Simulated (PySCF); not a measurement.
```xyz
20
charge 0, multiplicity 1
C     2.5385    0.5515    2.0544
C     2.5847    0.4378    0.8432
Si    2.6392    0.2692   -0.9880
O     1.2615   -0.4424   -1.5393
Si   -0.2505   -1.0666   -1.2268
C    -1.0437   -0.2507    0.2737
C    -2.4230   -0.8594    0.5257
C    -1.1039    1.2689    0.1301
H     2.5038    0.6502    3.1253
H     3.8155   -0.5686   -1.3471
H     2.7714    1.6289   -1.5797
H    -0.1284   -2.5411   -1.0067
H    -1.0896   -0.8252   -2.4405
H    -0.3870   -0.4939    1.1297
H    -3.1092   -0.6637   -0.3155
H    -2.8870   -0.4277    1.4281
H    -2.3771   -1.9507    0.6695
H    -1.7146    1.5672   -0.7386
H    -0.1046    1.7130    0.0051
H    -1.5565    1.7323    1.0229
```

What structure does this define?

It has 20 atoms: 5 carbon, 12 hydrogen, 1 oxygen and 2 silicon (C₅H₁₂OSi₂). Its SMILES string is `C#C[SiH2]O[SiH2]C(C)C`. It has no ring. Among its groups: alkyne, Si–H bond, Si–O bond. This geometry has C1 symmetry. Coordination: 2 C linear; 2 Si tetrahedral; 1 O bent; 3 C tetrahedral.

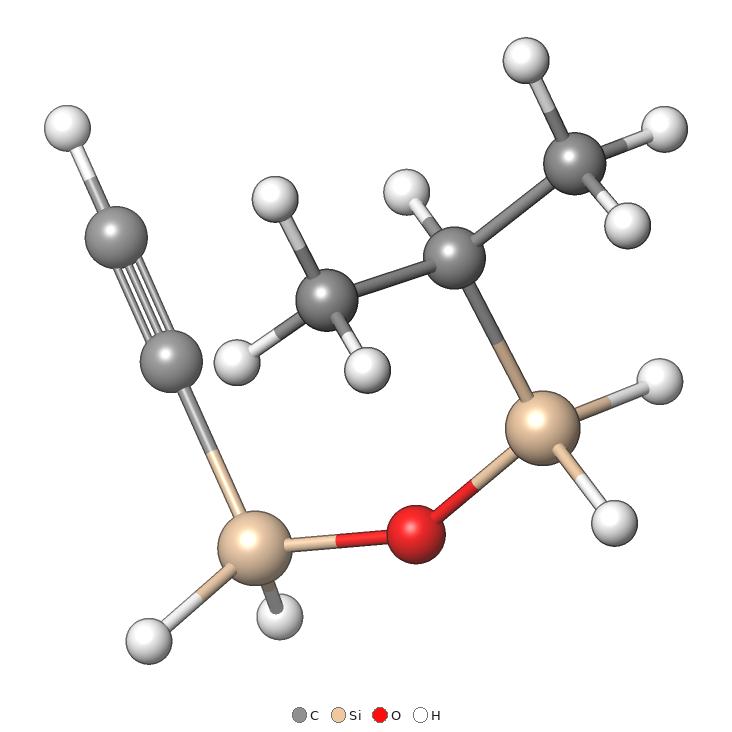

(Drawn from a calculation with PySCF.)

Run time: the PySCF run behind this (20 atoms in its input) took 2.4 min of wall time on one thread of Arm Neoverse V1, with a peak memory of 0.67 GiB. The host was shared with other jobs, which can slow a run.
